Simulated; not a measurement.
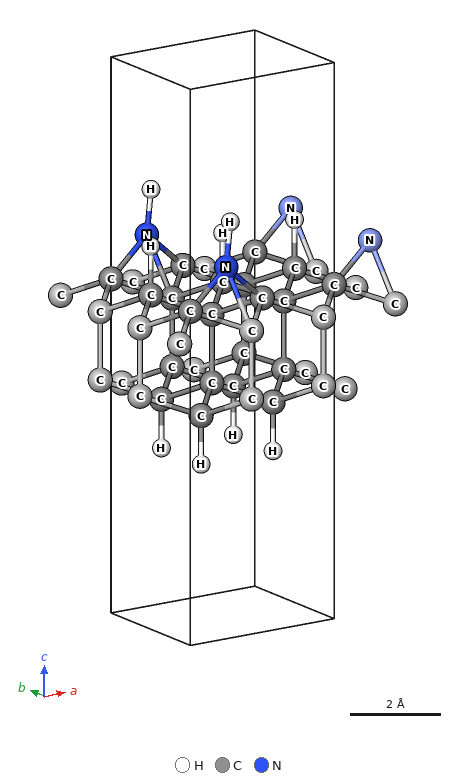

**Figure 1.** The input geometry (ball-and-stick view of the cell of the calculation, with the vacuum cut short, seen slightly off an axis; neighbours outside the cell are drawn fainter). An atom can appear more than once, as a periodic image.

# Geometry relaxation of C16H7N (part 1 of 2)

The run: geometry relaxation of C16H7N (slab, 24 atoms in the cell). Method and program: DFT LDA, scalar-relativistic, plane waves, PAW, PAW set soft_1, no spin polarisation.

The input holds or restrains some coordinates. Forces given for the steps count only the free coordinates. It belongs to a series of runs on one base structure; here: end point A relaxed.

**Output**
```
Warning: [file] the record states the generating functional pbe (its physics header spells it `PBE`), which answers neither for hamiltonian.xc's functional nor for the lda family's — results may be inconsistent (PPs are generated against a specific XC)
Warning: [file] the record states the generating functional pbe (its physics header spells it `PBE`), which answers neither for hamiltonian.xc's functional nor for the lda family's — results may be inconsistent (PPs are generated against a specific XC)
Warning: [file] the record states the generating functional pbe (its physics header spells it `PBE`), which answers neither for hamiltonian.xc's functional nor for the lda family's — results may be inconsistent (PPs are generated against a specific XC)
Engine: dft, aarch64-unknown-linux-gnu
Pseudopotentials: kind: paw
Pseudopotential: H, paw, valence charge 1, recommended cutoff 420 eV (normal), [file]
Pseudopotential: C, paw, valence charge 4, recommended cutoff 420 eV (normal), [file]
Pseudopotential: N, paw, valence charge 5, recommended cutoff 420 eV (normal), [file]
Functional definition: SPW92
  exchange = slater_x
  correlation = pw_c
Crystal: 24 atoms, lattice volume = 370.336 Å³
Basis set: ecut = 420 eV, 7311 PW (Γ)
Bands: 62, of which v1, the nominal top of the filled ones, is band 38 counted from 1 (37 counted from 0)
Symmetry: 1 space group operations
Space group: P1 (ITA 1), of the structure as read, at distance tolerance 7.2e-5 Å
k-points: 5 of 9 (time reversal used)
Non-local potential: H, projectors of the file, l = 0: 2, l = 1: 1
Non-local potential: C, projectors of the file, l = 0: 2, l = 1: 2, l = 2: 1
Non-local potential: N, projectors of the file, l = 0: 2, l = 1: 2, l = 2: 1
PAW form: soft (Blöchl's): semilocal exchange-correlation on the pseudo side does not see the compensation charge
PAW frozen core: C, regenerated for the run's functional, and the local potential with it (the file was generated under x = pbe(κ = 0.804, μ = 0.2195149727645171), c = pbe(β = 0.06672455060314922))
PAW frozen core: N, regenerated for the run's functional, and the local potential with it (the file was generated under x = pbe(κ = 0.804, μ = 0.2195149727645171), c = pbe(β = 0.06672455060314922))
PAW one-centre angular grid: H, 110 points (default); XC on 64 Gauss nodes
PAW one-centre angular grid: C, 110 points (default); XC on 64 Gauss nodes
PAW one-centre angular grid: N, 110 points (default); XC on 64 Gauss nodes
Initial density: superposition of atomic densities (neutral atoms: chi_scale 0, normalization atom)
Initial wavefunctions: pseudopotential atomic-orbital guess
Functional: x = slater, c = lda
SCF iter   1: F=—  HF=-4375.631206 eV  |F-HF|=—  |Δ(HF+E_count)|=         —  Δρ=8.58e-2  dr2=2.83e1  ethr=3.10e-3  ⟨swp⟩=8.4  Hψ=1723  notcnv=0  defer=44
preconditioner: auto → Resta (q_TF=auto, 2.095 Å⁻¹)  ε∞=2.0  [insulator: Δε(μ)=2.780 eV  Ē_g=16.903 eV  σ=0.020 eV  W_gap=1.00  n_scr=64 (ndim 8)  ℏωp=16.8 eV  f_vac=0.552  D(μ)=0.00/eV (n_scr^D=0)  ε∞_Penn≈2.0  vacuum switching on, ρ_ref=2.1e-2 e/Å³]
SCF iter   2: F=—  HF=-4366.178290 eV  |F-HF|=—  |Δ(HF+E_count)|=    9.45e0  Δρ=3.78e-2  dr2=3.71e0  ethr=3.10e-3  ⟨swp⟩=4.8  Hψ=758  notcnv=0  defer=95
SCF iter   3: F=—  HF=-4364.931838 eV  |F-HF|=—  |Δ(HF+E_count)|=    1.25e0  Δρ=1.23e-2  dr2=5.40e-1  ethr=3.10e-3  ⟨swp⟩=4.8  Hψ=538  notcnv=0  defer=94
SCF iter   4: F=—  HF=-4364.807948 eV  |F-HF|=—  |Δ(HF+E_count)|=   1.24e-1  Δρ=4.67e-3  dr2=7.13e-2  ethr=7.10e-4  ⟨swp⟩=4.8  Hψ=600  notcnv=0  defer=86
SCF iter   5: F=—  HF=-4364.793306 eV  |F-HF|=—  |Δ(HF+E_count)|=   1.46e-2  Δρ=1.10e-3  dr2=2.33e-3  ethr=9.38e-5  ⟨swp⟩=2.8  Hψ=481  notcnv=0  defer=86
SCF iter   6: F=—  HF=-4364.793601 eV  |F-HF|=—  |Δ(HF+E_count)|=   2.94e-4  Δρ=3.47e-4  dr2=4.96e-4  ethr=3.07e-6  ⟨swp⟩=2.0  Hψ=464  notcnv=0  defer=86
SCF iter   7: F=—  HF=-4364.793573 eV  |F-HF|=—  |Δ(HF+E_count)|=   2.76e-5  Δρ=9.31e-5  dr2=2.58e-5  ethr=6.52e-7  ⟨swp⟩=2.0  Hψ=374  notcnv=0  defer=86
SCF iter   8: F=-4364.793580 eV  HF=-4364.793581 eV  |F-HF|=8.36e-7  |Δ(HF+E_count)|=   7.63e-6  Δρ=2.94e-5  dr2=3.14e-6  ethr=2.96e-8  ⟨swp⟩=4.4  Hψ=902  notcnv=0
SCF 1 converged in 8 iterations: F = -4364.793580 eV  dr2 = 3.14e-6
  greatest PAW one-centre occupation: 0.761 electrons in one spin orbital (limit 2), on the N atom at site 22 (counted from 0), in its partial waves of l = 0
relax step   1: F+E_penalty+E_count = -4364.79357980 eV  Δ(F+E_penalty+E_count) = +0.000e0 eV  max|allowed force component| = 7.640e0 eV/Å  Δτ_max = 0.0000 Å  (8 SCF iters, dr2 threshold 2.25e-5 eV, accepted)
Initial density: handed on by an earlier stage of this run
Initial wavefunctions: those handed on with the density
iter 1 solved again at ethr=4.77e-4 eV; its pass at ethr=3.10e-3 eV (dr2=3.62e-1 eV) is discarded
SCF iter   1: F=—  HF=-4366.479563 eV  |F-HF|=—  |Δ(HF+E_count)|=         —  Δρ=1.28e-2  dr2=3.65e-1  ethr=4.77e-4  ⟨swp⟩=1.0  Hψ=1243  notcnv=0  defer=87
preconditioner: auto → Resta (q_TF=auto, 2.095 Å⁻¹)  ε∞=2.2  [insulator: Δε(μ)=2.040 eV  Ē_g=15.251 eV  σ=0.020 eV  W_gap=1.00  n_scr=64 (ndim 8)  ℏωp=16.8 eV  f_vac=0.585  D(μ)=0.00/eV (n_scr^D=0)  ε∞_Penn≈2.2  vacuum switching on, ρ_ref=1.7e-2 e/Å³]
SCF iter   2: F=—  HF=-4366.387230 eV  |F-HF|=—  |Δ(HF+E_count)|=   9.23e-2  Δρ=5.53e-3  dr2=4.37e-2  ethr=4.77e-4  ⟨swp⟩=2.0  Hψ=401  notcnv=0  defer=87
SCF iter   3: F=—  HF=-4366.379639 eV  |F-HF|=—  |Δ(HF+E_count)|=   7.59e-3  Δρ=2.14e-3  dr2=8.77e-3  ethr=5.75e-5  ⟨swp⟩=2.0  Hψ=497  notcnv=0  defer=87
SCF iter   4: F=—  HF=-4366.378415 eV  |F-HF|=—  |Δ(HF+E_count)|=   1.22e-3  Δρ=5.81e-4  dr2=7.50e-4  ethr=1.15e-5  ⟨swp⟩=2.0  Hψ=459  notcnv=0  defer=87
SCF iter   5: F=—  HF=-4366.378343 eV  |F-HF|=—  |Δ(HF+E_count)|=   7.24e-5  Δρ=1.43e-4  dr2=5.58e-5  ethr=1.32e-7  ⟨swp⟩=3.8  Hψ=1210  notcnv=0
SCF iter   6: F=-4366.378343 eV  HF=-4366.378345 eV  |F-HF|=2.12e-6  |Δ(HF+E_count)|=   1.96e-6  Δρ=3.70e-5  dr2=6.07e-6  ethr=7.34e-8  ⟨swp⟩=4.0  Hψ=869  notcnv=0
SCF 2 converged in 6 iterations: F = -4366.378343 eV  dr2 = 6.07e-6
relax step   2: F+E_penalty+E_count = -4366.37834283 eV  Δ(F+E_penalty+E_count) = -1.585e0 eV  max|allowed force component| = 5.711e0 eV/Å  Δτ_max = 0.1075 Å  (6 SCF iters, dr2 threshold 1.00e-4 eV, accepted)
iter 1 solved again at ethr=7.68e-4 eV; its pass at ethr=3.10e-3 eV (dr2=5.84e-1 eV) is discarded
SCF iter   1: F=—  HF=-4367.783729 eV  |F-HF|=—  |Δ(HF+E_count)|=         —  Δρ=1.68e-2  dr2=5.86e-1  ethr=7.68e-4  ⟨swp⟩=1.2  Hψ=1663  notcnv=0  defer=78
preconditioner: auto → Resta (q_TF=auto, 2.095 Å⁻¹)  ε∞=2.2  [insulator: Δε(μ)=2.543 eV  Ē_g=15.051 eV  σ=0.020 eV  W_gap=1.00  n_scr=64 (ndim 8)  ℏωp=16.8 eV  f_vac=0.581  D(μ)=0.00/eV (n_scr^D=0)  ε∞_Penn≈2.2  vacuum switching on, ρ_ref=1.6e-2 e/Å³]
SCF iter   2: F=—  HF=-4367.635192 eV  |F-HF|=—  |Δ(HF+E_count)|=   1.49e-1  Δρ=7.43e-3  dr2=6.76e-2  ethr=7.68e-4  ⟨swp⟩=2.2  Hψ=421  notcnv=0  defer=78
SCF iter   3: F=—  HF=-4367.625834 eV  |F-HF|=—  |Δ(HF+E_count)|=   9.36e-3  Δρ=2.51e-3  dr2=1.01e-2  ethr=8.90e-5  ⟨swp⟩=2.0  Hψ=522  notcnv=0  defer=88
SCF iter   4: F=—  HF=-4367.625092 eV  |F-HF|=—  |Δ(HF+E_count)|=   7.42e-4  Δρ=6.98e-4  dr2=1.26e-3  ethr=1.32e-5  ⟨swp⟩=2.0  Hψ=430  notcnv=0  defer=88
[...]
  greatest PAW one-centre occupation: 0.763 electrons in one spin orbital (limit 2), on the N atom at site 22 (counted from 0), in its partial waves of l = 0
relax step   3: F+E_penalty+E_count = -4367.62494838 eV  Δ(F+E_penalty+E_count) = -1.247e0 eV  max|allowed force component| = 1.741e0 eV/Å  Δτ_max = 0.1946 Å  (6 SCF iters, dr2 threshold 1.00e-4 eV, accepted)
preconditioner: auto → Resta (q_TF=auto, 2.095 Å⁻¹)  ε∞=2.2  [insulator: Δε(μ)=2.550 eV  Ē_g=15.047 eV  σ=0.020 eV  W_gap=1.00  n_scr=64 (ndim 8)  ℏωp=16.8 eV  f_vac=0.582  D(μ)=0.00/eV (n_scr^D=0)  ε∞_Penn≈2.2  vacuum switching on, ρ_ref=1.6e-2 e/Å³]
  greatest PAW one-centre occupation: 0.765 electrons in one spin orbital (limit 2), on the N atom at site 22 (counted from 0), in its partial waves of l = 0
relax step   4: F+E_penalty+E_count = -4367.73892043 eV  Δ(F+E_penalty+E_count) = -1.140e-1 eV  max|allowed force component| = 1.035e0 eV/Å  Δτ_max = 0.0633 Å  (5 SCF iters, dr2 threshold 1.00e-4 eV, accepted)
preconditioner: auto → Resta (q_TF=auto, 2.095 Å⁻¹)  ε∞=2.3  [insulator: Δε(μ)=2.448 eV  Ē_g=14.984 eV  σ=0.020 eV  W_gap=1.00  n_scr=64 (ndim 8)  ℏωp=16.8 eV  f_vac=0.581  D(μ)=0.00/eV (n_scr^D=0)  ε∞_Penn≈2.3  vacuum switching on, ρ_ref=1.6e-2 e/Å³]
  greatest PAW one-centre occupation: 0.768 electrons in one spin orbital (limit 2), on the N atom at site 22 (counted from 0), in its partial waves of l = 0
relax step   5: F+E_penalty+E_count = -4367.79360013 eV  Δ(F+E_penalty+E_count) = -5.468e-2 eV  max|allowed force component| = 8.871e-1 eV/Å  Δτ_max = 0.1019 Å  (5 SCF iters, dr2 threshold 9.95e-5 eV, accepted)
preconditioner: auto → Resta (q_TF=auto, 2.095 Å⁻¹)  ε∞=2.3  [insulator: Δε(μ)=2.500 eV  Ē_g=14.979 eV  σ=0.020 eV  W_gap=1.00  n_scr=64 (ndim 8)  ℏωp=16.8 eV  f_vac=0.582  D(μ)=0.00/eV (n_scr^D=0)  ε∞_Penn≈2.3  vacuum switching on, ρ_ref=1.6e-2 e/Å³]
  greatest PAW one-centre occupation: 0.772 electrons in one spin orbital (limit 2), on the N atom at site 22 (counted from 0), in its partial waves of l = 0
relax step   6: F+E_penalty+E_count = -4367.82850667 eV  Δ(F+E_penalty+E_count) = -3.491e-2 eV  max|allowed force component| = 1.329e0 eV/Å  Δτ_max = 0.0834 Å  (5 SCF iters, dr2 threshold 1.00e-4 eV, accepted)
preconditioner: auto → Resta (q_TF=auto, 2.095 Å⁻¹)  ε∞=2.3  [insulator: Δε(μ)=2.636 eV  Ē_g=14.960 eV  σ=0.020 eV  W_gap=1.00  n_scr=64 (ndim 8)  ℏωp=16.8 eV  f_vac=0.582  D(μ)=0.00/eV (n_scr^D=0)  ε∞_Penn≈2.3  vacuum switching on, ρ_ref=1.6e-2 e/Å³]
  greatest PAW one-centre occupation: 0.782 electrons in one spin orbital (limit 2), on the N atom at site 22 (counted from 0), in its partial waves of l = 0
relax step   7: F+E_penalty+E_count = -4367.89523272 eV  Δ(F+E_penalty+E_count) = -6.673e-2 eV  max|allowed force component| = 2.134e0 eV/Å  Δτ_max = 0.1915 Å  (6 SCF iters, dr2 threshold 1.00e-4 eV, accepted)
preconditioner: auto → Resta (q_TF=auto, 2.095 Å⁻¹)  ε∞=2.3  [insulator: Δε(μ)=2.848 eV  Ē_g=15.028 eV  σ=0.020 eV  W_gap=1.00  n_scr=64 (ndim 8)  ℏωp=16.8 eV  f_vac=0.582  D(μ)=0.00/eV (n_scr^D=0)  ε∞_Penn≈2.3  vacuum switching on, ρ_ref=1.6e-2 e/Å³]
  greatest PAW one-centre occupation: 0.786 electrons in one spin orbital (limit 2), on the N atom at site 22 (counted from 0), in its partial waves of l = 0
relax step   8: F+E_penalty+E_count = -4367.99752112 eV  Δ(F+E_penalty+E_count) = -1.023e-1 eV  max|allowed force component| = 1.722e0 eV/Å  Δτ_max = 0.1924 Å  (5 SCF iters, dr2 threshold 1.00e-4 eV, accepted)
preconditioner: auto → Resta (q_TF=auto, 2.095 Å⁻¹)  ε∞=2.2  [insulator: Δε(μ)=2.862 eV  Ē_g=15.067 eV  σ=0.020 eV  W_gap=1.00  n_scr=64 (ndim 8)  ℏωp=16.8 eV  f_vac=0.584  D(μ)=0.00/eV (n_scr^D=0)  ε∞_Penn≈2.2  vacuum switching on, ρ_ref=1.6e-2 e/Å³]
  greatest PAW one-centre occupation: 0.806 electrons in one spin orbital (limit 2), on the N atom at site 22 (counted from 0), in its partial waves of l = 0
relax step   9: F+E_penalty+E_count = -4367.97511847 eV  Δ(F+E_penalty+E_count) = +2.240e-2 eV  max|allowed force component| = 2.425e0 eV/Å  Δτ_max = 0.1768 Å  (6 SCF iters, dr2 threshold 1.00e-4 eV, rejected (line search))
preconditioner: auto → Resta (q_TF=auto, 2.095 Å⁻¹)  ε∞=2.2  [insulator: Δε(μ)=2.985 eV  Ē_g=15.146 eV  σ=0.020 eV  W_gap=1.00  n_scr=64 (ndim 8)  ℏωp=16.8 eV  f_vac=0.581  D(μ)=0.00/eV (n_scr^D=0)  ε∞_Penn≈2.2  vacuum switching on, ρ_ref=1.7e-2 e/Å³]
  greatest PAW one-centre occupation: 0.792 electrons in one spin orbital (limit 2), on the N atom at site 22 (counted from 0), in its partial waves of l = 0
relax step  10: F+E_penalty+E_count = -4368.09414527 eV  Δ(F+E_penalty+E_count) = -9.662e-2 eV  max|allowed force component| = 7.395e-1 eV/Å  Δτ_max = 0.0861 Å  (8 SCF iters, accepted)
preconditioner: auto → Resta (q_TF=auto, 2.095 Å⁻¹)  ε∞=2.2  [insulator: Δε(μ)=2.999 eV  Ē_g=15.136 eV  σ=0.020 eV  W_gap=1.00  n_scr=64 (ndim 8)  ℏωp=16.8 eV  f_vac=0.583  D(μ)=0.00/eV (n_scr^D=0)  ε∞_Penn≈2.2  vacuum switching on, ρ_ref=1.7e-2 e/Å³]
  greatest PAW one-centre occupation: 0.796 electrons in one spin orbital (limit 2), on the N atom at site 22 (counted from 0), in its partial waves of l = 0
relax step  11: F+E_penalty+E_count = -4368.12495792 eV  Δ(F+E_penalty+E_count) = -3.081e-2 eV  max|allowed force component| = 3.241e-1 eV/Å  Δτ_max = 0.0990 Å  (5 SCF iters, dr2 threshold 1.00e-4 eV, accepted)
preconditioner: auto → Resta (q_TF=auto, 2.095 Å⁻¹)  ε∞=2.2  [insulator: Δε(μ)=3.012 eV  Ē_g=15.143 eV  σ=0.020 eV  W_gap=1.00  n_scr=64 (ndim 8)  ℏωp=16.8 eV  f_vac=0.583  D(μ)=0.00/eV (n_scr^D=0)  ε∞_Penn≈2.2  vacuum switching on, ρ_ref=1.7e-2 e/Å³]
  greatest PAW one-centre occupation: 0.798 electrons in one spin orbital (limit 2), on the N atom at site 22 (counted from 0), in its partial waves of l = 0
relax step  12: F+E_penalty+E_count = -4368.13010055 eV  Δ(F+E_penalty+E_count) = -5.143e-3 eV  max|allowed force component| = 2.376e-1 eV/Å  Δτ_max = 0.0635 Å  (5 SCF iters, dr2 threshold 1.94e-5 eV, accepted)
preconditioner: auto → Resta (q_TF=auto, 2.095 Å⁻¹)  ε∞=2.2  [insulator: Δε(μ)=3.045 eV  Ē_g=15.172 eV  σ=0.020 eV  W_gap=1.00  n_scr=64 (ndim 8)  ℏωp=16.8 eV  f_vac=0.583  D(μ)=0.00/eV (n_scr^D=0)  ε∞_Penn≈2.2  vacuum switching on, ρ_ref=1.7e-2 e/Å³]
relax step  13: F+E_penalty+E_count = -4368.13145352 eV  Δ(F+E_penalty+E_count) = -1.353e-3 eV  max|allowed force component| = 3.045e-2 eV/Å  Δτ_max = 0.0116 Å  (4 SCF iters, dr2 threshold 1.08e-5 eV, accepted)
preconditioner: auto → Resta (q_TF=auto, 2.095 Å⁻¹)  ε∞=2.2  [insulator: Δε(μ)=3.036 eV  Ē_g=15.165 eV  σ=0.020 eV  W_gap=1.00  n_scr=64 (ndim 8)  ℏωp=16.8 eV  f_vac=0.583  D(μ)=0.00/eV (n_scr^D=0)  ε∞_Penn≈2.2  vacuum switching on, ρ_ref=1.7e-2 e/Å³]
relax step  14: F+E_penalty+E_count = -4368.13153444 eV  Δ(F+E_penalty+E_count) = -8.092e-5 eV  max|allowed force component| = 1.075e-2 eV/Å  Δτ_max = 0.0046 Å  (5 SCF iters, accepted)
```

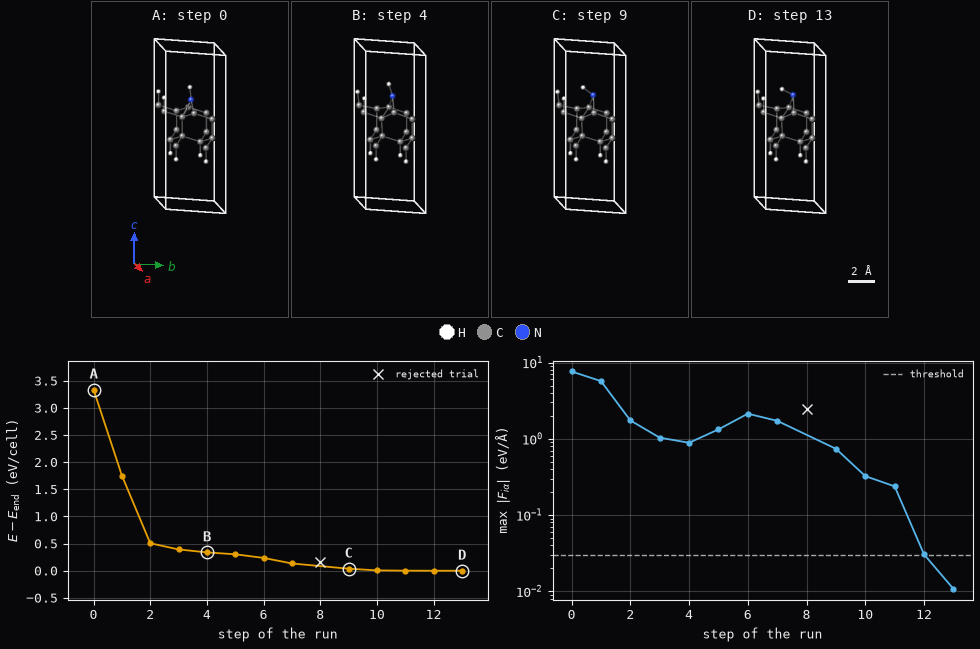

**Figure 2.** Frames of the restrained relaxation (ball-and-stick view of the cell of the calculation, with the vacuum cut short (origin shifted), seen slightly off an axis) above the curves, on which the letters mark them (the first geometry is step 0 here and step 1 in the log).

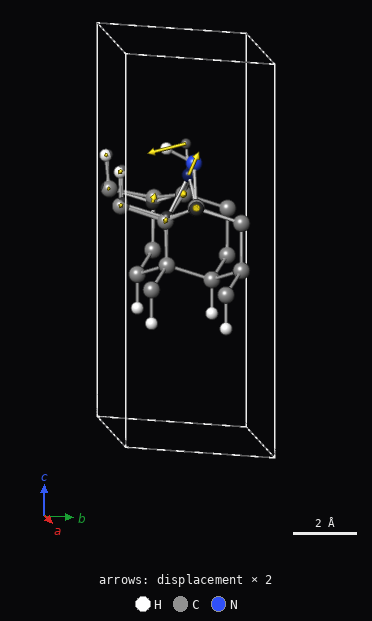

**Figure 3.** Start (faint) and end (solid) with the displacements as yellow arrows, magnified 2 times (ball-and-stick view of the cell of the calculation, with the vacuum cut short (origin shifted), seen slightly off an axis). The largest move is that of H24, 0.65 Å. By element the largest moves are H 0.65 Å, N 0.42 Å, C 0.17 Å. The lattice vectors keep their values. Among the contacts that change: C16–N23 1.541 → 2.070 Å, C11–C15 1.546 → 1.708 Å, C17–N23 1.504 → 1.656 Å, C18–N23 1.540 → 1.658 Å. Bonds break: C16–N23 (1.54 → 2.07 Å). Among the angles that change: C17–N23–C18 112.1° → 83.9°, C16–C18–N23 59.9° → 81.7°, C16–C17–N23 60.7° → 81.7°. After 13 geometry steps the energy has fallen by 3.338 eV per cell of the calculation. Largest force component: 7.6 eV/Å at the start, 0.011 eV/Å at the end. The line search rejected the trial step at point 8 (counted from 0) and went back. (Atoms are counted from 1 in the order of the input.)

```
Free energy (F): -4368.131534 eV
Harris-Foulkes:  -4368.131534 eV  (|F-HF|=1.05e-8)
Internal energy: -4368.131534 eV  (E = F + TS)
E sigma→0 (E₀):  -4368.131534 eV
Fermi energy:    1.635354 eV
--- Per-component energies (eV) ---
  E_band       = -591.289827
  E_kinetic    = 1648.489771
  E_local      = -34417.389240  (includes V_loc(G=0)·N_el)
  E_nonlocal   = 424.427147
  E_hartree    = 16500.097041
  E_xc         = -871.545900
  E_vxc        = -1085.011236  (∫ρ·V_xc dr)
  E_paw        = -1601.769796  (= ΣΔE_a)
  E_vpaw       = -161.999353  (= ΣTr[D̂ρ^β])
[...]
  E_aug_tail   = -0.005952  (compensation charges beyond the density's cutoff)
  E_ewald      = 13948.480032
  E_core_change = 1.085364  (= ΣΔE_core)
  E_smearing   = -0.000000  (= −TS)
  E_closure    = 0.000000  (closes the sum)
  Σ components = -4368.131534   (vs F -4368.131534, Δ=0.00e0)
--- Forces (eV/Å), atoms counted from 1 ---
  atom   1  H     -0.00001505    -0.04054164    -0.28987899
  atom   2  H     -0.00002099     0.02624226    -0.32183262
  atom   3  H     -0.11386592     0.01403705    -0.30163887
  atom   4  H      0.11379585     0.01402679    -0.30176366
  atom   5  C      0.00002617     0.08186947     1.36890686
  atom   6  C     -0.00007668    -0.07424629     1.74715178
  atom   7  C     -0.03883772    -0.01255670     1.72208135
  atom   8  C      0.03876937    -0.01251241     1.72091871
  atom   9  C      0.31937279    -0.21503687    -1.14156692
  atom  10  C     -0.31966204    -0.21592211    -1.14078512
  atom  11  C     -0.00081655     1.06738097     0.23309715
  atom  12  C      0.00049071    -0.62999602    -3.28807997
  atom  13  C     -0.00097673     0.00541599     0.00149838
  atom  14  C      0.00149078     0.00690986     0.00051832
  atom  15  C      0.00137463    -0.00929551     0.00828083
  atom  16  C     -0.00100142    -0.00507776    -0.00169079
  atom  17  C      0.00102458     0.00133779    -0.00847246
  atom  18  C     -0.00411456     0.00027818    -0.00679703
  atom  19  C     -0.00092761     0.00374109    -0.00230756
  atom  20  C      0.00075862     0.00201668     0.00233482
  atom  21  H     -0.00004625    -0.00107580    -0.00054858
  atom  22  H      0.00002115     0.00190450     0.00230457
  atom  23  N      0.00320158    -0.01075160     0.00155076
  atom  24  H     -0.00000356     0.00190801    -0.00309134
  max |Σ_I F_I| component: 1.90e-4 eV/Å
```

Time and hardware: the LDA relaxation behind this (24 atoms in its input) took 1.8 min of wall time on one thread of Arm Neoverse V1, with a peak memory of 0.46 GiB. The command was `dft run input.yaml --threads 1 --pin off --max-ram 3072MiB --backend cpu --events-out ev --progress --plain --runs-dir out`. The host was shared with other jobs. The program was a development build.
